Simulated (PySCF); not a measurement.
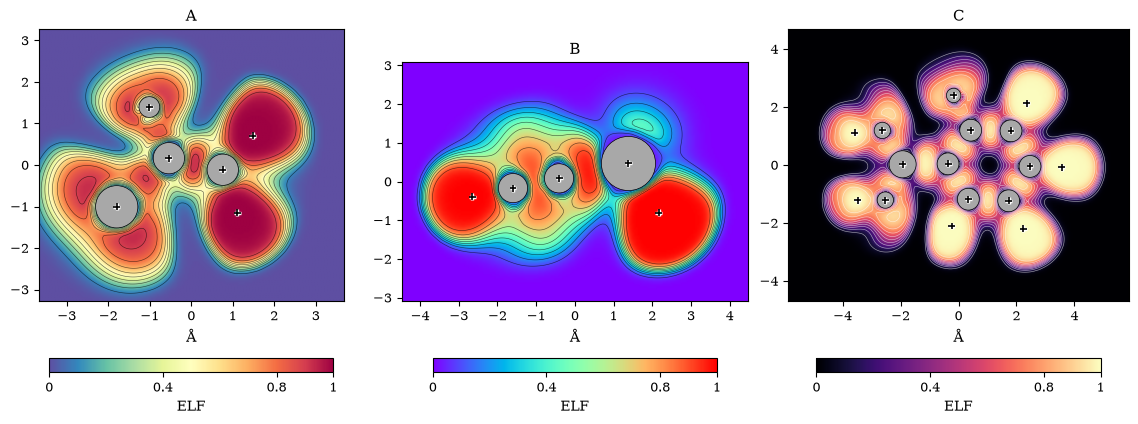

The ELF of 3 systems, each on a plane through atoms (crosses mark nuclei in the plane; grey discs cover the cores).

Computed with DFT single point, gas phase, functional wB97X (PySCF 2.14.0, density-fitted response routines).

System 1: C$_{6}$H$_{6}$BFO$_{2}$ (SMILES OB(O)c1ccccc1F), the molecular plane. Geometry: PBE0-D3(BJ)/ma-def2-SVP.

```tsv
atom	x (Å)	y (Å)	z (Å)
O	2.4449	-1.3264	0.2977
B	1.9256	-0.0867	0.0291
O	2.6944	1.0141	-0.2007
C	0.3619	0.0194	-0.0038
C	-0.4108	-1.1331	0.2263
C	-1.8020	-1.1067	0.2122
C	-2.4652	0.0960	-0.0364
C	-1.7371	1.2595	-0.2690
C	-0.3475	1.2000	-0.2488
F	0.3127	2.3373	-0.4769
H	3.4030	-1.3884	0.3143
H	3.6446	0.8777	-0.1641
H	0.1134	-2.0715	0.4208
H	-2.3706	-2.0209	0.3946
H	-3.5573	0.1317	-0.0500
H	-2.2256	2.2153	-0.4663
```

System 2: C$_{2}$H$_{4}$Si (ethynylsilane), the plane of atoms C2, Si3 and H6. Geometry: PBE0-D3(BJ)/def2-SVP.

```xyz
7

C     1.9647   -0.1044   -0.0830
C     0.7563   -0.0402    0.0433
Si   -1.0650    0.0593    0.2326
H     3.0333   -0.1609   -0.1945
H    -1.6685    0.5802   -1.0282
H    -1.6100   -1.2991    0.5209
H    -1.3984    0.9781    1.3596
```

System 3: C$_{2}$H$_{2}$ClF, the molecular plane. Geometry: PBE0-D3(BJ)/def2-SVP.

```xyz
6

C    -0.7669   -0.0213   -0.0393
C     0.5535    0.0992    0.0203
F     1.1672    1.2648    0.0827
Cl    1.6614   -1.2135    0.0262
H    -1.2316   -1.0039   -0.0894
H    -1.3830    0.8786   -0.0369
```

### Match each panel to its system.

Panel A is system 3, C$_{2}$H$_{2}$ClF: the plane holds C, F, Cl and H. C–F (1.32 Å): the ELF peaks at about 0.85 between the atoms; a polar covalent bond. Panel B is system 2, C$_{2}$H$_{4}$Si: the plane holds C, Si and H. C–C (1.22 Å): the ELF peaks at about 0.85 between the atoms (a multiple bond). Panel C is system 1, C$_{6}$H$_{6}$BFO$_{2}$: the plane holds O, B, C, F and H. C–F (1.33 Å): the ELF peaks at about 0.85 between the atoms, as expected for a shared but strongly polarised pair.

Run times: 3 timed runs behind this (inputs of 6 to 16 atoms) took 4.4 to 22 s of wall time each, on one thread of Arm Neoverse V1. The hosts were shared with other jobs.
